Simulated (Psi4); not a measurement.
Geometry relaxation, with input and output: HF (charge +1) (part 1 of 4)

System: HF, charge +1, multiplicity 2.
Method: PBE/def2-SVPD, UKS (Psi4 1.11).

The geometry was optimised with PBE/def2-SVPD.

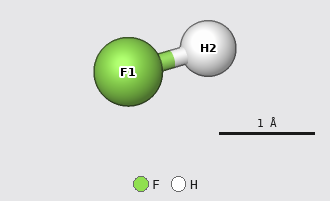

The starting structure (ball-and-stick view, seen at an oblique angle; atoms are numbered from 1 in the order of the input). Bond lengths as drawn: F–H 0.93 Å.

### Summary

```tsv
quantity	value
outcome	converged
total energy	−99.683643 hartree
basis functions	31
⟨S²⟩	0.752
hardware	1 thread of Intel Xeon @ 2.50GHz (Skylake/Cascade Lake), 12 GiB of memory available, shared host
wall time	12 s
peak memory	0.27 GiB
```

### The input (job.py)
```python
import psi4

psi4.set_memory('1600 MB')
psi4.set_num_threads(1)
psi4.core.set_output_file('psi4.out', False)

molecule = psi4.geometry("""
1 2
F
H 1 0.932396
symmetry c1
""")

psi4.set_options({
    'basis': 'def2-SVPD',
    'reference': 'uks',
    'geom_maxiter': 50,
})

e_tot, wfn = psi4.optimize('pbe', molecule=molecule, return_wfn=True)
print('E =', round(e_tot, 9))
print(molecule.to_string(dtype='xyz', units='Angstrom'))
```

Command:
```bash
python job.py
```

### What the program printed
```
gradient() will perform analytic gradient computation.

   => Loading Basis Set <=

    Name: DEF2-SVPD
    Role: ORBITAL
    Keyword: BASIS

         ---------------------------------------------------------
                                   SCF
                              UKS Reference
                        1 Threads,   1525 MiB Core
         ---------------------------------------------------------

  ==> Geometry <==

    Molecular point group: c1
    Full point group: C_inf_v

    Geometry (in Angstrom), charge = 1, multiplicity = 2:

       Center              X                  Y                   Z               Mass
    ------------   -----------------  -----------------  -----------------  -----------------
         F            0.000000000000     0.000000000000    -0.046969974530    18.998403162730
         H            0.000000000000     0.000000000000     0.885426025470     1.007825032230

  Running in c1 symmetry.

  Rotational constants: A = ************  B =     20.26090  C =     20.26090 [cm^-1]
  Rotational constants: A = ************  B = 607406.41370  C = 607406.41370 [MHz]
  Nuclear repulsion =    5.107910046836324

  Charge       = 1
  Multiplicity = 2
  Electrons    = 9
  Nalpha       = 5
  Nbeta        = 4

  ==> Algorithm <==

  SCF Algorithm Type is DF.
  DIIS enabled.
  MOM disabled.
  Fractional occupation disabled.
  Guess Type is SAD.
  Energy threshold   = 1.00e-08
  Density threshold  = 1.00e-08
  Integral threshold = 1.00e-12

  ==> Primary Basis <==

  Basis Set: DEF2-SVPD
    Blend: DEF2-SVPD
    Number of shells: 13
    Number of basis functions: 31
    Number of Cartesian functions: 33
    Spherical Harmonics?: true
    Max angular momentum: 2

  ==> DFT Potential <==

   => LibXC <=

    Version 7.1.2

   => Composite Functional: PBE <=

    PBE GGA Exchange-Correlation Functional

    Deriv               =              1
    GGA                 =           TRUE
    Meta                =          FALSE

    Exchange Hybrid     =          FALSE
    MP2 Hybrid          =          FALSE

   => Exchange Functionals <=

    1.0000     XC_GGA_X_PBE

   => Correlation Functionals <=

    1.0000     XC_GGA_C_PBE

   => LibXC Density Thresholds  <==

    XC_GGA_C_PBE:  1.00E-12
    XC_GGA_X_PBE:  1.00E-15

   => Molecular Quadrature <=

    Radial Scheme          =       TREUTLER
    Pruning Scheme         =           NONE
    Nuclear Scheme         =       TREUTLER

    Blocking Scheme        =         OCTREE
    BS radius alpha        =              1
    Pruning alpha          =              1
    Radial Points          =             75
    Spherical Points       =            302
    Total Points           =          44614
    Total Blocks           =            397
    Max Points             =            255
    Max Functions          =             31
    Weights Tolerance      =       1.00E-15

   => Loading Basis Set <=

    Name: (DEF2-SVPD AUX)
    Role: JKFIT
    Keyword: DF_BASIS_SCF

  ==> Integral Setup <==

  DFHelper Memory: AOs need 0.001 GiB; user supplied 1.078 GiB.
  SCF_SUBTYPE=INCORE selected. In-core MEM_DF algorithm will be used.
  Using in-core AOs.

  ==> MemDFJK: Density-Fitted J/K Matrices <==

    J tasked:                   Yes
    K tasked:                    No
    wK tasked:                   No
    Memory [MiB]:              1103
    Algorithm:                 Core
    Schwarz Cutoff:           1E-12
    Mask sparsity (%):       0.0000
    Fitting Condition:        1E-10

   => Auxiliary Basis Set <=

  Basis Set: (DEF2-SVPD AUX)
    Blend: DEF2-UNIVERSAL-JKFIT
    Number of shells: 31
    Number of basis functions: 95
    Number of Cartesian functions: 113
    Spherical Harmonics?: true
    Max angular momentum: 4

  Cached 100.0% of DFT collocation blocks in 0.040 [GiB].

  Minimum eigenvalue in the overlap matrix is 3.3836605089E-03.
  Reciprocal condition number of the overlap matrix is 9.0360584464E-04.
    Using symmetric orthogonalization.

  ==> Pre-Iterations <==

  SCF Guess: Superposition of Atomic Densities via on-the-fly atomic UHF (no occupation information).

   -------------------------
    Irrep   Nso     Nmo
   -------------------------
     A         31      31
   -------------------------
    Total      31      31
   -------------------------

  ==> Iterations <==

                           Total Energy        Delta E     RMS |[F,P]|

   @DF-UKS iter SAD:  -100.08027691857261   -1.00080e+02   0.00000e+00
   @DF-UKS iter   1:   -99.65868386726103    4.21593e-01   6.84031e-03 DIIS/ADIIS
   @DF-UKS iter   2:   -99.66260536862131   -3.92150e-03   6.93505e-03 DIIS/ADIIS
   @DF-UKS iter   3:   -99.67739138127180   -1.47860e-02   6.21258e-04 DIIS/ADIIS
   @DF-UKS iter   4:   -99.67752204182648   -1.30661e-04   1.45697e-04 DIIS/ADIIS
   @DF-UKS iter   5:   -99.67752948903906   -7.44721e-06   1.33335e-05 DIIS
   @DF-UKS iter   6:   -99.67752960568090   -1.16642e-07   2.00218e-06 DIIS
   @DF-UKS iter   7:   -99.67752960879980   -3.11890e-09   3.66572e-07 DIIS
   @DF-UKS iter   8:   -99.67752960886486   -6.50573e-11   1.33293e-08 DIIS
   @DF-UKS iter   9:   -99.67752960886509   -2.27374e-13   3.49147e-09 DIIS
  Energy and wave function converged.

  ==> Post-Iterations <==

   Electrons on quadrature grid:
      Nalpha   =    4.9999999969 ; deviation = -3.096e-09
      Nbeta    =    4.0000000238 ; deviation = 2.381e-08
      Ntotal   =    9.0000000207 ; deviation = 2.071e-08

   @Spin Contamination Metric:   1.368306855E-03
   @S^2 Expected:                7.500000000E-01
   @S^2 Observed:                7.513683069E-01
   @S   Expected:                5.000000000E-01
   @S   Observed:                5.000000000E-01

    Orbital Energies [Eh]
    ---------------------

    Alpha Occupied:

       1A    -24.931957     2A     -1.689175     3A     -1.044446
       4A     -1.014154     5A     -0.918826

    Alpha Virtual:

       6A     -0.358870     7A     -0.138892     8A     -0.138844
       9A     -0.127023    10A     -0.062977    11A     -0.009050
      12A     -0.004060    13A      0.048530    14A      0.183644
      15A      0.183801    16A      0.301948    17A      0.364106
      18A      0.377597    19A      0.624247    20A      0.764634
      21A      0.813595    22A      1.002430    23A      1.353427
      24A      1.368778    25A      1.426999    26A      1.797870
      27A      2.593350    28A      2.594069    29A      2.766984
      30A      2.830378    31A      3.730374

    Beta Occupied:

       1A    -24.901330     2A     -1.618083     3A     -1.014954
       4A     -0.887974

    Beta Virtual:

       5A     -0.850442     6A     -0.349867     7A     -0.129556
       8A     -0.124038     9A     -0.115574    10A     -0.059877
      11A     -0.004711    12A     -0.002489    13A      0.052826
      14A      0.200639    15A      0.205309    16A      0.306455
      17A      0.378722    18A      0.379358    19A      0.628447
      20A      0.828983    21A      0.852146    22A      1.033784
      23A      1.366961    24A      1.368266    25A      1.454508
      26A      1.812186    27A      2.678217    28A      2.698303
      29A      2.843767    30A      2.851454    31A      3.761935

    Final Occupation by Irrep:
              A
    DOCC [     4 ]
    SOCC [     1 ]
    NA   [     5 ]
    NB   [     4 ]

  @DF-UKS Final Energy:   -99.67752960886509

   => Energetics <=

    Nuclear Repulsion Energy =              5.1079100468363237
    One-Electron Energy =                -144.2046065036329310
    Two-Electron Energy =                  49.7089180375614816
    DFT Exchange-Correlation Energy =     -10.2897511896299552
    Empirical Dispersion Energy =           0.0000000000000000
    VV10 Nonlocal Energy =                  0.0000000000000000
    Total Energy =                        -99.6775296088650862

  UHF NO Occupations:
  HONO-2 :    3  A 1.9998309
  HONO-1 :    4  A 1.9995509
  HONO-0 :    5  A 1.0000000
  LUNO+0 :    6  A 0.0004491
  LUNO+1 :    7  A 0.0001691
  LUNO+2 :    8  A 0.0000660
  LUNO+3 :    9  A 0.0000001

Computation Completed

Properties will be evaluated at   0.000000,   0.000000,   0.000000 [a0]

Properties computed using the SCF density matrix

 Multipole Moments:

 ------------------------------------------------------------------------------------
     Multipole            Electronic (a.u.)      Nuclear  (a.u.)        Total (a.u.)
 ------------------------------------------------------------------------------------

 L = 1.  Multiply by 2.5417464519 to convert [e a0] to [Debye]
 Dipole X            :         -0.0000000            0.0000000           -0.0000000
 Dipole Y            :          0.0000000            0.0000000            0.0000000
 Dipole Z            :          0.0315594            0.8743692            0.9059286
 Magnitude           :                                                    0.9059286

 ------------------------------------------------------------------------------------

	total time  =          2 seconds =       0.03 minutes

         ------------------------------------------------------------
                                   SCF GRAD
         ------------------------------------------------------------

  ==> Geometry <==

    Molecular point group: c1
    Full point group: C_inf_v

    Geometry (in Angstrom), charge = 1, multiplicity = 2:

       Center              X                  Y                   Z               Mass
    ------------   -----------------  -----------------  -----------------  -----------------
         F            0.000000000000     0.000000000000    -0.046969974530    18.998403162730
         H            0.000000000000     0.000000000000     0.885426025470     1.007825032230

  Nuclear repulsion =    5.107910046836324

  ==> Basis Set <==

  Basis Set: DEF2-SVPD
    Blend: DEF2-SVPD
    Number of shells: 13
    Number of basis functions: 31
    Number of Cartesian functions: 33
    Spherical Harmonics?: true
    Max angular momentum: 2

  ==> DFJKGrad: Density-Fitted SCF Gradients <==

    Gradient:                    1
    J tasked:                  Yes
    K tasked:                   No
    wK tasked:                  No
    Integrals threads:           1
    Memory [MiB]:             1144
    Schwarz Cutoff:          1E-12
    Fitting Condition:       1E-10

   => Auxiliary Basis Set <=

  Basis Set: (DEF2-SVPD AUX)
    Blend: DEF2-UNIVERSAL-JKFIT
    Number of shells: 31
    Number of basis functions: 95
    Number of Cartesian functions: 113
    Spherical Harmonics?: true
    Max angular momentum: 4

   => Molecular Quadrature <=

    Radial Scheme          =       TREUTLER
    Pruning Scheme         =           NONE
    Nuclear Scheme         =       TREUTLER

    Blocking Scheme        =         OCTREE
    BS radius alpha        =              1
    Pruning alpha          =              1
    Radial Points          =             75
    Spherical Points       =            302
    Total Points           =          44614
    Total Blocks           =            397
    Max Points             =            255
    Max Functions          =             31
    Weights Tolerance      =       1.00E-15

  -Total Gradient:
     Atom            X                  Y                   Z
    ------   -----------------  -----------------  -----------------
       1       -0.000000000000    -0.000000000000     0.076716195254
       2        0.000000000000     0.000000000000    -0.076715520670

	total time  =          1 seconds =       0.02 minutes

    			-----------------------------------------

    			 OPTKING 3.0: for geometry optimizations

    			        with contributions from

    			-----------------------------------------

	                            ===> Fragment 1 <==

	 Z (Atomic Numbers)          Masses                          Geom
	       9.000000            18.998403          0.00000000  0.00000000 -0.08876039
	       1.000000             1.007825          0.00000000  0.00000000  1.67321269

	 - Coordinate -           - BOHR/RAD -       - ANG/DEG -
	 R(1,2)           =         1.761973           0.932396

	        --- Internal Coordinate Step in ANG or DEG, aJ/ANG or AJ/DEG ---
	-------------------------------------------------------------------------------
	           Coordinate      Previous         Force          Change          New
	           ----------      --------        ------          ------        ------
	               R(1,2)       0.93240        0.63204        0.06465       0.99704
	-------------------------------------------------------------------------------

	                                 ==> Convergence Check <==

	Measures of convergence in internal coordinates in au.

	Criteria marked as inactive (o), active & met (*), and active & unmet ( ).

	----------------------------------------------------------------------------------------------~
	   Step    Total Energy     Delta E     Max Force     RMS Force      Max Disp      RMS Disp   ~
	----------------------------------------------------------------------------------------------~
	  Convergence Criteria     1.00e-06 *    3.00e-04 *             o    1.20e-03 *             o~
	----------------------------------------------------------------------------------------------~
	     1     -99.67752961   -9.97e+01      7.67e-02      7.67e-02 o    1.22e-01      1.22e-01 o  ~
	----------------------------------------------------------------------------------------------

Next Geometry in Ang
	Fragment 1 (Ang)

	    F   0.0000000000   0.0000000000  -0.0792928151
	    H   0.0000000000   0.0000000000   0.9177488660

    Structure for next step:
    Molecular point group: c1
    Full point group: C_inf_v

    Geometry (in Angstrom), charge = 1, multiplicity = 2:

    F
    H             1    0.997042

gradient() will perform analytic gradient computation.

  ==> Geometry <==

    Molecular point group: c1
    Full point group: C_inf_v

    Geometry (in Angstrom), charge = 1, multiplicity = 2:

       Center              X                  Y                   Z               Mass
    ------------   -----------------  -----------------  -----------------  -----------------
         F            0.000000000000     0.000000000000    -0.050226537189    18.998403162730
         H            0.000000000000     0.000000000000     0.946815143969     1.007825032230

  Running in c1 symmetry.

  Rotational constants: A = ************  B =     17.71874  C =     17.71874 [cm^-1]
  Rotational constants: A = ************  B = 531194.47376  C = 531194.47376 [MHz]
  Nuclear repulsion =    4.776725974483636

  Charge       = 1
  Multiplicity = 2
  Electrons    = 9
  Nalpha       = 5
  Nbeta        = 4

  ==> Algorithm <==

  SCF Algorithm Type is DF.
  DIIS enabled.
  MOM disabled.
  Fractional occupation disabled.
  Guess Type is READ.
  Energy threshold   = 1.00e-08
  Density threshold  = 1.00e-08
  Integral threshold = 1.00e-12

   => Molecular Quadrature <=

    Radial Scheme          =       TREUTLER
    Pruning Scheme         =           NONE
    Nuclear Scheme         =       TREUTLER

    Blocking Scheme        =         OCTREE
    BS radius alpha        =              1
    Pruning alpha          =              1
    Radial Points          =             75
    Spherical Points       =            302
    Total Points           =          44640
    Total Blocks           =            398
    Max Points             =            256
    Max Functions          =             31
    Weights Tolerance      =       1.00E-15

   => Loading Basis Set <=

    Name: DEF2-SVPD
    Role: ORBITAL
    Keyword: BASIS

  Reading orbitals from file scr/psi4.default.11101.180.npy, no projection.

   => Auxiliary Basis Set <=

  Basis Set: (DEF2-SVPD AUX)
    Blend: DEF2-UNIVERSAL-JKFIT
    Number of shells: 31
    Number of basis functions: 95
    Number of Cartesian functions: 113
    Spherical Harmonics?: true
    Max angular momentum: 4

  Cached 100.0% of DFT collocation blocks in 0.040 [GiB].

  Minimum eigenvalue in the overlap matrix is 3.7321017100E-03.
  Reciprocal condition number of the overlap matrix is 1.0082223463E-03.
    Using symmetric orthogonalization.

  ==> Pre-Iterations <==

  SCF Guess: Orbitals guess was supplied from a previous computation.

   -------------------------------------------------------
    Irrep   Nso     Nmo     Nalpha   Nbeta   Ndocc  Nsocc
   -------------------------------------------------------
     A         31      31       5       4       4       1
   -------------------------------------------------------
    Total      31      31       5       4       4       1
   -------------------------------------------------------

  ==> Iterations <==

                           Total Energy        Delta E     RMS |[F,P]|

   @DF-UKS iter   0:   -99.61055378381297   -9.96106e+01   5.35554e-03
   @DF-UKS iter   1:   -99.68240026438825   -7.18465e-02   1.49981e-03 DIIS/ADIIS
   @DF-UKS iter   2:   -99.68225306153641    1.47203e-04   1.64920e-03 DIIS/ADIIS
   @DF-UKS iter   3:   -99.68310113453560   -8.48073e-04   1.75164e-04 DIIS/ADIIS
   @DF-UKS iter   4:   -99.68311089071067   -9.75618e-06   1.02030e-05 DIIS
   @DF-UKS iter   5:   -99.68311092770671   -3.69960e-08   2.51705e-07 DIIS
   @DF-UKS iter   6:   -99.68311092775936   -5.26512e-11   5.35421e-08 DIIS
   @DF-UKS iter   7:   -99.68311092776266   -3.29692e-12   5.75464e-09 DIIS
  Energy and wave function converged.

  ==> Post-Iterations <==

   Electrons on quadrature grid:
      Nalpha   =    4.9999999660 ; deviation = -3.399e-08
      Nbeta    =    3.9999999811 ; deviation = -1.890e-08
      Ntotal   =    8.9999999471 ; deviation = -5.289e-08
```
